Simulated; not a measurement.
# Monolayer Ti2S2N (M2XT2-fcc type, a generated structure): simulated STM

The task: relax monolayer Ti2S2N (M2XT2-fcc type, a generated structure) and compute the vacuum tail of its states by energy, as an STM tip samples it.

Program: an electronic-structure code. Level of theory: DFT PBE+D3(BJ), scalar-relativistic, plane waves, PAW. These are calculated values, not measurements.

**1. Starting point**

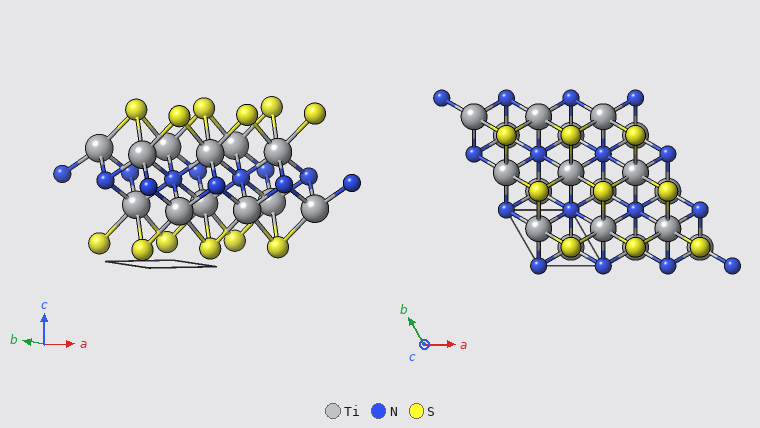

Start, viewed from the side (left, normal up) and from above (right); titanium light grey, nitrogen blue, sulfur yellow; 3×3 surface cells (two deep in side views), with atoms on the cell's edges repeated; the outline under the slab is one cell, and the vacuum is left out.

Coordinates:

```
Ti N S
1.0
     3.05300    0.00000    0.00000
    -1.52650    2.64398    0.00000
     0.00000    0.00000   24.06968
Ti N S
2 1 2
Direct
  0.33333 0.66667 0.55115
  0.66667 0.33333 0.44885
  0.00000 0.00000 0.50000
  0.66667 0.33333 0.62609
  0.33333 0.66667 0.37391
```

Free-standing sheet.

**2. Relaxing the sheet and its cell in the plane**

File input.yaml:

```yaml
crystal:
  lattice:
    - [3.053, 0.0, 0.0]
    - [-1.5265, 2.64397556, 0.0]
    - [0.0, 0.0, 24.0696833183]
  atoms:
    - { symbol: Ti, position: [0.33333333, 0.66666667, 0.5511465899], spin: 1.0 }
    - { symbol: Ti, position: [0.66666667, 0.33333333, 0.4488534101], spin: 1.0 }
    - { symbol: "N", position: [0.0, 0.0, 0.5] }
    - { symbol: S, position: [0.66666667, 0.33333333, 0.6260856497] }
    - { symbol: S, position: [0.33333333, 0.66666667, 0.3739143503] }
basis:
  ecutwfc: 420.0
  fft_grid_basis: typed
kpoints:
  mp_grid: { grid: [12, 12, 1] }
hamiltonian:
  xc: pbe
  dispersion: d3bj
  pseudopotentials: { kind: paw }
scf:
  occupations: { method: gaussian, width: 0.05 }
output:
  forces: true
  eigenvalues: true
  populations: true
  stress: true
efield:
  axis: 3
  dipole_correction: true
  ramp_width: 0.04
magnetization:
  spin_polarized: true
relax:
  adjacent_minimum: "off"
  f_tol: 0.02
  max_steps: 60
  cell: { fix: [c, alpha, beta], stress_tol: 0.05 }
```

Command:

```console
$ dft run input.yaml --threads 1 --pin off --max-ram 2211MiB --backend cpu --events-out ev --progress --plain --runs-dir out
```

Log:

```text
Warning: RAYON_NUM_THREADS=1 ignored (pool sized by the plan → 1); use --threads N
Engine: dft, aarch64-unknown-linux-gnu
Pseudopotentials: kind: paw
Pseudopotential: Ti, paw, valence charge 12, recommended cutoff 420 eV (normal), Ti.paw
Pseudopotential: N, paw, valence charge 5, recommended cutoff 420 eV (normal), N.paw
Pseudopotential: S, paw, valence charge 6, recommended cutoff 420 eV (normal), S.paw
Functional definition: PBE
  parameter kappa = 0.804
  parameter beta = 0.06672455060314922
  exchange = pbe_x(kappa = kappa, mu = beta*pi^2/3)
  correlation = pbe_c(beta = beta)
Crystal: 5 atoms, lattice volume = 194.292 Å³
Basis set: ecut = 420 eV, 3789 PW (Γ), exchange–correlation on 48×48×324 points (8 copies of the dense FFT grid, shifted against one another)
Bands: 27, of which v1, the nominal top of the filled ones, is band 21 counted from 1 (20 counted from 0)
Symmetry: 6 space group operations
k-points: 19 of 144 (time reversal used)
Non-local potential: Ti, projectors of the file, l = 0: 3, l = 1: 2, l = 2: 3, l = 3: 1
Non-local potential: N, projectors of the file, l = 0: 2, l = 1: 2, l = 2: 1
Non-local potential: S, projectors of the file, l = 0: 2, l = 1: 2, l = 2: 2
PAW form: soft (Blöchl's): semilocal exchange-correlation on the pseudo side does not see the compensation charge
PAW one-centre angular grid: Ti, 590 points (default); XC on 64 Gauss nodes
PAW one-centre angular grid: N, 110 points (default); XC on 64 Gauss nodes
PAW one-centre angular grid: S, 110 points (default); XC on 64 Gauss nodes
Initial density: superposition of atomic densities (neutral atoms: chi_scale 0, normalization atom)
Starting moments: Σ|m| = 2 μB on 2 of 5 sites
Initial wavefunctions: pseudopotential atomic-orbital guess
Functional: x = pbe(κ = 0.804, μ = 0.2195149727645171), c = pbe(β = 0.06672455060314922)
SCF iter   1: F=—  HF=-7198.668402 eV  |F-HF|=—  |Δ(HF+E_count)|=         —  Δρ=3.96e-2 (↑3.96e-2 ↓2.99e-2)  dr2=1.31e1  dr2_m=3.17e-1  M=0.937 μB ∫|m|=1.074 μB  β_m=0.56  ethr=3.10e-3  p=0.000 e·Å  D=1.61e-13 V/Å  ΔV_dip=-0.00 eV  dr2_dipole=9.09e-7  V_vac-E_F(+/−)=7.53/7.53 eV  ⟨swp⟩=8.1  Hψ=5341  notcnv=0
Mixer restart at iter 1: flushing history
efield: sawtooth ramp at fractional position 0.9800 (placed from the atoms, in the widest stretch of the axis that holds none; the zero of the levels goes with the place), width 0.0400; the density the first Hamiltonian is built on has a dipole p = 0.000 e·Å; the dipole correction subtracts the counter field D = 1.61e-13 V/Å, which shifts the + side's vacuum level by -0.00 eV against the − side's; the planar-averaged density in the ramp window peaks in size at 3.2e-6 e/Å³
preconditioner: auto → LDOS  [metal: Δε(μ)=0.066 eV  Ē_g=8.709 eV  σ=0.050 eV  W_gap=0.48  n_scr=16 (ndim 8)  ℏωp=13.3 eV  f_vac=0.598  D(μ)=2.53/eV (n_scr^D=10)]
spin=Collinear: LDOS preconditioning applied to the charge; magnetization (m = ρ↑ − ρ↓) channel mixes plain (no charge-response kernel on spin).
SCF iter   2: F=—  HF=-7196.000161 eV  |F-HF|=—  |Δ(HF+E_count)|=    2.67e0  Δρ=1.92e-2 (↑1.92e-2 ↓1.29e-2)  dr2=2.54e0  dr2_m=9.23e-2  M=0.727 μB ∫|m|=0.950 μB  β_m=0.72  ethr=3.10e-3  p=0.000 e·Å  D=2.03e-5 V/Å  ΔV_dip=-0.00 eV  dr2_dipole=6.60e-8  V_vac-E_F(+/−)=6.52/6.52 eV  ⟨swp⟩=3.1  Hψ=2139  notcnv=0  defer=55  κ⁻¹=1.0e0(r=1)
SCF iter   3: F=—  HF=-7195.395275 eV  |F-HF|=—  |Δ(HF+E_count)|=   6.05e-1  Δρ=6.96e-3 (↑6.96e-3 ↓5.93e-3)  dr2=2.62e-1  dr2_m=4.05e-3  M=0.599 μB ∫|m|=0.780 μB  β_m=0.30  ethr=3.10e-3  p=0.000 e·Å  D=1.88e-5 V/Å  ΔV_dip=-0.00 eV  dr2_dipole=1.90e-8  V_vac-E_F(+/−)=5.84/5.84 eV  ⟨swp⟩=2.3  Hψ=1899  notcnv=0  defer=53  κ⁻¹=1.1e-2(r=2)
SCF iter   4: F=—  HF=-7195.571531 eV  |F-HF|=—  |Δ(HF+E_count)|=         —  Δρ=6.66e-3 (↑6.66e-3 ↓4.08e-3)  dr2=4.62e-2  dr2_m=4.52e-2  M=0.042 μB ∫|m|=0.196 μB  β_m=0.36  ethr=6.39e-4  p=0.000 e·Å  D=2.88e-6 V/Å  ΔV_dip=-0.00 eV  dr2_dipole=3.71e-9  V_vac-E_F(+/−)=5.82/5.82 eV  ⟨swp⟩=2.7  Hψ=1942  notcnv=0  defer=53  κ⁻¹=1.1e-2(r=2)
SCF iter   5: F=—  HF=-7195.539908 eV  |F-HF|=—  |Δ(HF+E_count)|=   3.16e-2  Δρ=2.95e-3 (↑2.95e-3 ↓2.83e-3)  dr2=1.89e-3  dr2_m=1.38e-2  M=0.006 μB ∫|m|=0.122 μB  β_m=0.30  ethr=1.13e-4  p=-0.000 e·Å  D=-1.87e-6 V/Å  ΔV_dip=0.00 eV  dr2_dipole=1.41e-9  V_vac-E_F(+/−)=5.73/5.73 eV  ⟨swp⟩=2.1  Hψ=1664  notcnv=0  defer=53  κ⁻¹=5.8e-4(r=3)
SCF iter   6: F=—  HF=-7195.530981 eV  |F-HF|=—  |Δ(HF+E_count)|=   8.93e-3  Δρ=9.76e-4 (↑6.18e-4 ↓9.76e-4)  dr2=1.18e-3  dr2_m=8.74e-4  M=-0.009 μB ∫|m|=0.040 μB  β_m=0.31  ethr=4.61e-6  p=-0.000 e·Å  D=-1.71e-7 V/Å  ΔV_dip=0.00 eV  dr2_dipole=2.90e-11  V_vac-E_F(+/−)=5.71/5.71 eV  ⟨swp⟩=2.9  Hψ=2238  notcnv=0  defer=53  κ⁻¹=3.6e-5(r=4)
SCF iter   7: F=—  HF=-7195.530596 eV  |F-HF|=—  |Δ(HF+E_count)|=   3.85e-4  Δρ=2.90e-4 (↑1.62e-4 ↓2.90e-4)  dr2=9.03e-5  dr2_m=6.90e-5  M=-0.003 μB ∫|m|=0.014 μB  β_m=0.30  ethr=2.87e-6  p=0.000 e·Å  D=1.73e-6 V/Å  ΔV_dip=-0.00 eV  dr2_dipole=3.13e-12  V_vac-E_F(+/−)=5.73/5.73 eV  ⟨swp⟩=2.4  Hψ=1719  notcnv=0  defer=53  κ⁻¹=4.5e-6(r=5)
SCF iter   8: F=—  HF=-7195.530657 eV  |F-HF|=—  |Δ(HF+E_count)|=   6.15e-5  Δρ=1.71e-4 (↑1.71e-4 ↓1.03e-4)  dr2=7.43e-5  dr2_m=2.51e-5  M=-0.001 μB ∫|m|=0.009 μB  β_m=0.62  ethr=2.20e-7  p=0.000 e·Å  D=5.74e-7 V/Å  ΔV_dip=-0.00 eV  dr2_dipole=1.57e-11  V_vac-E_F(+/−)=5.74/5.74 eV  ⟨swp⟩=2.8  Hψ=1771  notcnv=0  defer=53  κ⁻¹=2.1e-6(r=6)
SCF iter   9: F=—  HF=-7195.530679 eV  |F-HF|=—  |Δ(HF+E_count)|=   2.16e-5  Δρ=7.15e-5 (↑4.94e-5 ↓7.15e-5)  dr2=1.99e-5  dr2_m=3.67e-6  M=-0.001 μB ∫|m|=0.004 μB  β_m=1.00  ethr=1.81e-7  p=-0.000 e·Å  D=-1.18e-7 V/Å  ΔV_dip=0.00 eV  dr2_dipole=5.88e-13  V_vac-E_F(+/−)=5.73/5.73 eV  ⟨swp⟩=3.1  Hψ=1994  notcnv=0  defer=53  κ⁻¹=2.6e-7(r=7)
SCF iter  10: F=—  HF=-7195.530678 eV  |F-HF|=—  |Δ(HF+E_count)|=   1.24e-6  Δρ=1.38e-5 (↑1.38e-5 ↓9.31e-6)  dr2=8.67e-7  dr2_m=7.71e-8  M=0.000 μB ∫|m|=0.001 μB  β_m=0.30  ethr=4.84e-8  p=0.000 e·Å  D=7.74e-8 V/Å  ΔV_dip=-0.00 eV  dr2_dipole=8.86e-13  V_vac-E_F(+/−)=5.73/5.73 eV  ⟨swp⟩=2.2  Hψ=1503  notcnv=0  defer=53  κ⁻¹=6.6e-8(r=8)
SCF iter  11: F=—  HF=-7195.530678 eV  |F-HF|=—  |Δ(HF+E_count)|=   1.88e-7  Δρ=1.32e-5 (↑1.32e-5 ↓1.04e-5)  dr2=9.04e-7  dr2_m=4.64e-8  M=0.000 μB ∫|m|=0.001 μB  β_m=1.00  ethr=2.11e-9  p=0.000 e·Å  D=3.97e-8 V/Å  ΔV_dip=-0.00 eV  dr2_dipole=5.41e-14  V_vac-E_F(+/−)=5.73/5.73 eV  ⟨swp⟩=2.2  Hψ=1614  notcnv=0  defer=53  κ⁻¹=1.2e-8(r=8)
SCF iter  12: F=—  HF=-7195.530678 eV  |F-HF|=—  |Δ(HF+E_count)|=   5.37e-8  Δρ=3.25e-6 (↑3.25e-6 ↓2.56e-6)  dr2=1.11e-8  dr2_m=9.75e-9  M=0.000 μB ∫|m|=0.000 μB  β_m=0.75  ethr=2.11e-9  p=0.000 e·Å  D=1.67e-8 V/Å  ΔV_dip=-0.00 eV  dr2_dipole=5.29e-14  V_vac-E_F(+/−)=5.73/5.73 eV  ⟨swp⟩=2.0  Hψ=1459  notcnv=0  defer=53  κ⁻¹=1.7e-7(r=8)
SCF iter  13: F=—  HF=-7195.530678 eV  |F-HF|=—  |Δ(HF+E_count)|=   4.40e-8  Δρ=1.74e-6 (↑1.74e-6 ↓1.32e-6)  dr2=6.96e-9  dr2_m=6.88e-10  M=0.000 μB ∫|m|=0.000 μB  β_m=0.49  ethr=2.71e-11  p=0.000 e·Å  D=9.48e-9 V/Å  ΔV_dip=-0.00 eV  dr2_dipole=3.08e-14  V_vac-E_F(+/−)=5.73/5.73 eV  ⟨swp⟩=3.3  Hψ=2132  notcnv=0  defer=53  κ⁻¹=1.8e-7(r=8)
SCF iter  14: F=—  HF=-7195.530678 eV  |F-HF|=—  |Δ(HF+E_count)|=   6.83e-8  Δρ=5.98e-7 (↑5.98e-7 ↓5.68e-7)  dr2=4.65e-10  dr2_m=3.08e-10  M=0.000 μB ∫|m|=0.000 μB  β_m=0.47  ethr=1.70e-11  p=-0.000 e·Å  D=-1.18e-9 V/Å  ΔV_dip=0.00 eV  dr2_dipole=9.65e-16  V_vac-E_F(+/−)=5.73/5.73 eV  ⟨swp⟩=2.1  Hψ=1588  notcnv=0  defer=53  κ⁻¹=3.5e-7(r=8)
SCF iter  15: F=—  HF=-7195.530678 eV  |F-HF|=—  |Δ(HF+E_count)|=   1.02e-8  Δρ=3.05e-7 (↑3.05e-7 ↓2.94e-7)  dr2=1.44e-10  dr2_m=1.03e-10  M=0.000 μB ∫|m|=0.000 μB  β_m=0.43  ethr=1.13e-12  p=-0.000 e·Å  D=-4.33e-10 V/Å  ΔV_dip=0.00 eV  dr2_dipole=3.49e-16  V_vac-E_F(+/−)=5.73/5.73 eV  ⟨swp⟩=9.1  Hψ=4951  notcnv=0  κ⁻¹=4.4e-7(r=8)
SCF iter  16: F=-7195.530678 eV  HF=-7195.530678 eV  |F-HF|=4.87e-10  |Δ(HF+E_count)|=   4.77e-9  Δρ=1.37e-7 (↑1.12e-7 ↓1.37e-7)  dr2=7.74e-12  dr2_m=2.38e-11  M=0.000 μB ∫|m|=0.000 μB  ethr=1.00e-12  p=0.000 e·Å  D=4.29e-10 V/Å  ΔV_dip=-0.00 eV  dr2_dipole=5.63e-17  V_vac-E_F(+/−)=5.73/5.73 eV  ⟨swp⟩=2.0  Hψ=1953  notcnv=0
WARN: the starting moments were not kept: the SCF closed with an absolute magnetisation of 9.4e-6 μB, where they sum to 2 μB in size (2 sites). That is at most 0.1 of that sum. Measured as dr2_m measures the in/out step, that magnetisation stands 1.2e-11 eV from none, at or under the dr2_threshold of 1.0e-7 eV: it is no larger than a step whose dr2_m would equal this threshold. The system may hold no moment; this SCF shows only that its start led to no more than that. To try another start: raise the starting moments (crystal.atoms[].spin, magnetization.per_species, magnetization.initial_magnetization, or on a non-collinear deck that types none of these the spinor_matrix: blocks that start its atoms; where the total moment is fixed, keep their sum and leave initial_magnetization as it is; typed ones take the place of any that the run laid by itself, positive ones on a crystal's lanthanoids without a Hubbard term where scf.initial_density.shell_occupations: [] is typed) or, if the notice of its spin-set hold's release reads "site moments contracting" or "site moments show no strong build", lengthen the hold (scf.mixing.spin_hold: { on: { confirm: 4 } }). Each may lead to a state that holds a moment. A second SCF, from the converged charge density, with the starting moments and any scf.initial_density.shell_occupations laid on it anew, would have followed, and was not run: the deck does not ask for one (magnetization.retry_lost_moments is false, the default). To let it run, set magnetization.retry_lost_moments: true and run the deck again, where that key's refused combinations let it; where memory then withholds it, that run's warning says so.
SCF 1 converged in 16 iterations: F = -7195.530678 eV  dr2 = 7.74e-12
relax step   1: F+E_penalty+E_count = -7195.53067803 eV  Δ(F+E_penalty+E_count) = +0.000e0 eV  max|allowed force component| = 2.180e0 eV/Å  Δτ_max = 0.0000 Å  P = -3.145 GPa  Ω = 194.292 Å³  fix = [c, alpha, beta]  reactions: c -9.258 GPa  (16 SCF iters, dr2 threshold 1.00e-7 eV, accepted)
[... from here on, the SCF cycles and remarks between the steps are left out ...]
relax step   2: F+E_penalty+E_count = -7196.13788539 eV  Δ(F+E_penalty+E_count) = -6.072e-1 eV  max|allowed force component| = 9.881e-1 eV/Å  Δτ_max = 0.1946 Å  P = -0.489 GPa  Ω = 197.975 Å³  energy of the carried Pulay correction = -1.145e-3 eV  fix = [c, alpha, beta]  reactions: c -3.707 GPa  (10 SCF iters, dr2 threshold 5.00e-7 eV, accepted)
relax step   3: F+E_penalty+E_count = -7196.24581632 eV  Δ(F+E_penalty+E_count) = -1.079e-1 eV  max|allowed force component| = 5.976e-1 eV/Å  Δτ_max = 0.1948 Å  P = +0.874 GPa  Ω = 207.923 Å³  energy of the carried Pulay correction = -4.134e-3 eV  fix = [c, alpha, beta]  reactions: c +2.149 GPa  (12 SCF iters, dr2 threshold 5.00e-7 eV, accepted)
relax step   4: F+E_penalty+E_count = -7196.28074746 eV  Δ(F+E_penalty+E_count) = -3.493e-2 eV  max|allowed force component| = 9.217e-2 eV/Å  Δτ_max = 0.0676 Å  P = -0.074 GPa  Ω = 206.069 Å³  energy of the carried Pulay correction = -3.588e-3 eV  fix = [c, alpha, beta]  reactions: c -0.088 GPa  (11 SCF iters, dr2 threshold 5.00e-7 eV, accepted)
relax step   5: F+E_penalty+E_count = -7196.28116912 eV  Δ(F+E_penalty+E_count) = -4.217e-4 eV  max|allowed force component| = 2.745e-3 eV/Å  Δτ_max = 0.0031 Å  P = +0.022 GPa  Ω = 205.833 Å³  energy of the carried Pulay correction = -3.518e-3 eV  fix = [c, alpha, beta]  reactions: c -0.014 GPa  (10 SCF iters, dr2 threshold 5.00e-7 eV, accepted)
relax step   6: F+E_penalty+E_count = -7196.28610859 eV  Δ(F+E_penalty+E_count) = -4.939e-3 eV  max|allowed force component| = 2.648e-3 eV/Å  Δτ_max = 0.0000 Å  P = +0.056 GPa  Ω = 205.833 Å³  fix = [c, alpha, beta]  reactions: c +0.002 GPa  stress off target by 8.26e-2 GPa on what of the cell is left free  SCF on the basis re-selected at this cell (its energy is not comparable with the rows above)  (12 SCF iters)
relax step   7: F+E_penalty+E_count = -7196.28610133 eV  Δ(F+E_penalty+E_count) = +7.253e-6 eV  max|allowed force component| = 2.838e-3 eV/Å  Δτ_max = 0.0012 Å  P = +0.009 GPa  Ω = 206.105 Å³  energy of the carried Pulay correction = -8.111e-5 eV  fix = [c, alpha, beta]  reactions: c +0.005 GPa  (12 SCF iters, dr2 threshold 1.70e-8 eV, accepted)
relax step   8: F+E_penalty+E_count = -7196.28617906 eV  Δ(F+E_penalty+E_count) = -7.773e-5 eV  max|allowed force component| = 2.848e-3 eV/Å  Δτ_max = 0.0000 Å  P = +0.009 GPa  Ω = 206.105 Å³  fix = [c, alpha, beta]  reactions: c +0.005 GPa  stress off target by 1.07e-2 GPa on what of the cell is left free  SCF on the basis re-selected at this cell (its energy is not comparable with the rows above)  (7 SCF iters)
basis re-selected at this cell: Δ(F+E_penalty+E_count) = -7.773e-5 eV, ΔP = +0.000 GPa vs the last step (what re-selecting the basis moved, of the pressure what is left beyond the Pulay correction that the steps carried, after the strain that the cell walked since its last selection, with what the two solves' SCF thresholds leave and, on support functions, any second-order correction that the steps lacked; it is no measure of the basis error at this ecutwfc). This SCF's stress stands 1.07e-2 GPa from its target on what of the cell is left free (relax.cell.stress_tol is 5.00e-2 GPa) and its largest allowed force component is 2.85e-3 eV/Å (relax.f_tol is 2.00e-2 eV/Å): within both
SCF converged after 7 iterations
Stability not checked: this state was not tested for a lower state beside it, because the mixer in use, unlike msr1, does not test its closes by its own steps (another_mixer; see scf.mixing.algorithm and scf.lower_state_search)
Magnetization: 0.0000 μB (20.5000 up, 20.5000 down)
Absolute magnetization: 0.0000 μB (∫|ρ↑−ρ↓|, with the PAW one-centre terms)
Spin contamination: 0.0000 ħ² per cell (⟨S²⟩ above its minimum at these occupations)
Per-site moments (μB) at R_I (Å): [(1.1598213947219818e-8, 0.8896664739495066), (9.72449035896713e-9, 0.8896664710406706), (-1.083250681840592e-8, 0.8896664710406706), (5.601786355440693e-9, 0.9837087635348345), (7.13232323367938e-9, 0.9837087583174131)]
Free energy (F): -7196.286179 eV
Harris-Foulkes:  -7196.286179 eV  (|F-HF|=3.33e-8)
Internal energy: -7196.281718 eV  (E = F + TS)
E sigma→0 (E₀):  -7196.283949 eV
Entropy (-TS):   -0.004461 eV (-0.892 meV/atom)
Fermi energy:    0.092674 eV
Dipole field:    D = 0.000001 V/Å  (p = 0.000001 e·Å, saw-weighted, corrected)
Work function:   Φ+ = 5.7304 eV   Φ− = 5.7305 eV
Levels:          The Fermi level and band energies are counted from a zero that moves with the ramp; work functions are not
--- Per-component energies (eV) ---
  E_band       = -771.558190
  E_kinetic    = 893.726338
  E_local      = -41495.277388  (includes V_loc(G=0)·N_el)
  E_nonlocal   = 114.783322
  E_hartree    = 20291.710526
  E_xc         = -453.064992
  E_vxc        = -500.346872  (∫ρ·V_xc dr)
  E_paw        = -3421.220525  (= ΣΔE_a)
  E_vpaw       = -367.864735  (= ΣTr[D̂ρ^β])
  E_aug_tail   = 0.000319  (compensation charges beyond the density's cutoff)
  E_efield     = 0.000000  (sawtooth field / dipole correction)
  E_vefield    = 0.000000  (∫n·V_field dr)
  E_ewald      = 16874.839642
  E_disp       = -1.778960  (pairwise vdW)
  E_smearing   = -0.004461  (= −TS)
  E_closure    = 0.000000  (closes the sum)
  Σ components = -7196.286179   (vs F -7196.286179, Δ=0.00e0)
--- Forces (eV/Å), atoms counted from 1 ---
  atom   1  Ti    -0.00000000     0.00000000     0.00284751
  atom   2  Ti     0.00000000     0.00000000    -0.00284775
  atom   3  N      0.00000000     0.00000000    -0.00000043
  atom   4  S      0.00000000    -0.00000000     0.00129087
  atom   5  S      0.00000000     0.00000000    -0.00129077
  max |Σ_I F_I| component: 5.77e-7 eV/Å
--- Stress (GPa, compression-positive) ---
        0.010662       0.000000       0.000000
        0.000000       0.010662       0.000000
        0.000000       0.000000       0.005394
  P = ⅓ Tr σ = 0.0089 GPa (0.089 kbar)
--- Band table (eV; the first three rows and the last of 38) ---
  k-point 0 ↑: bands = ["-57.2227", "-57.1661", "-33.6586", "-33.3655", "-33.3655", "-33.3340", "-33.3229", "-33.3229", "-15.5894", "-13.4405", "-13.0615", "-6.1709", "-4.3453", "-4.3453", "-3.5468", "-1.8160", "-1.0610", "-1.0610", "0.2691", "0.2691", "0.3891", "0.3891", "0.5924", "1.6215", "1.6215", "1.8028", "3.2522"]
[... 3 lines left out ...]
--- Relaxed structure (6 steps of the walk, 6 accepted, 2 SCFs on fresh bases) ---
  F+E_penalty+E_count = -7196.28617906 eV   max|allowed force component| = 2.848e-3 eV/Å   (the final SCF, on the basis selected at the relaxed cell)
  cell:  # Å, volume = 206.1049 Å³
    - [3.144442430154216, 1.082873705016313e-33, 1.0919510273573905e-83]
    - [-1.572221215077108, 2.723167025251226, -3.517543973117969e-83]
    - [8.608881564500755e-83, -2.705195648923954e-82, 24.0696833183]
  atoms:
    - { symbol: Ti, position: [0.33333333333333326, 0.6666666666666665, 0.5483758155265859] }
    - { symbol: Ti, position: [0.6666666666666666, 0.33333333333333326, 0.4516241842577879] }
    - { symbol: N, position: [-2.2124140554054562e-25, 4.71764931434802e-31, 0.4999999996208558] }
    - { symbol: S, position: [0.6666666666666666, 0.33333333333333326, 0.6126203685370355] }
    - { symbol: S, position: [0.33333333333333326, 0.6666666666666665, 0.3873796320577346] }
--- Löwdin populations: 5 sites ---
  site symbol       q [e]    m [muB]
     0     Ti     11.2696     0.0000
     1     Ti     11.2696     0.0000
     2      N      5.8070    -0.0000
     3      S      6.2032     0.0000
     4      S      6.2032     0.0000
  spilling = 0.006035 (of n_electrons = 41.000000)
```

Wall time 7 min (1 thread of Arm Neoverse N1, shared host); peak memory 0.53 GiB.

Relaxation path:

```csv
step,E - E(step 1) (eV/cell),largest force component (eV/Å)
1,0.0000,2.1799
2,-0.6072,0.9881
3,-0.7151,0.5976
4,-0.7501,0.0922
5,-0.7505,0.0027
6,-0.7554,0.0026
7,-0.7554,0.0028
8,-0.7555,0.0028
```

Step 1 is the start. Steps 6, 8 each repeat the geometry before them on a plane-wave basis chosen anew, so the energy can jump there without any move.

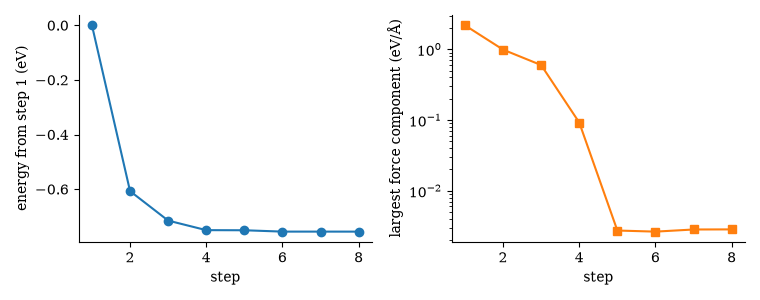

Energy and largest force along the relaxation.

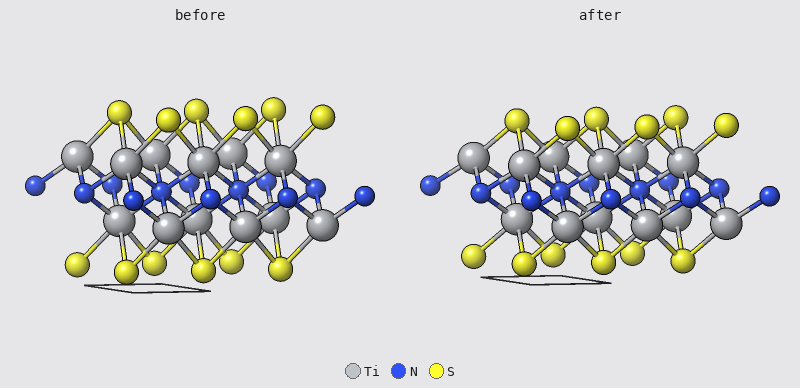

The structure before (left) and after (right) the relaxation, drawn at the same scale.

|  | before | after | change |
| --- | --- | --- | --- |
| a (Å) | 3.053 | 3.144 | +3.0 % |
| b (Å) | 3.053 | 3.144 | +3.0 % |
| γ (°) | 120.00 | 120.00 | +0.0 % |
| thickness between outer atoms (Å) | 6.070 | 5.421 | -10.7 % |

A dipole layer in the vacuum cancels the field that periodic copies would set up if the slab's two faces differ.

From the log: work function 5.73 eV.

[end of part 1 of 3]
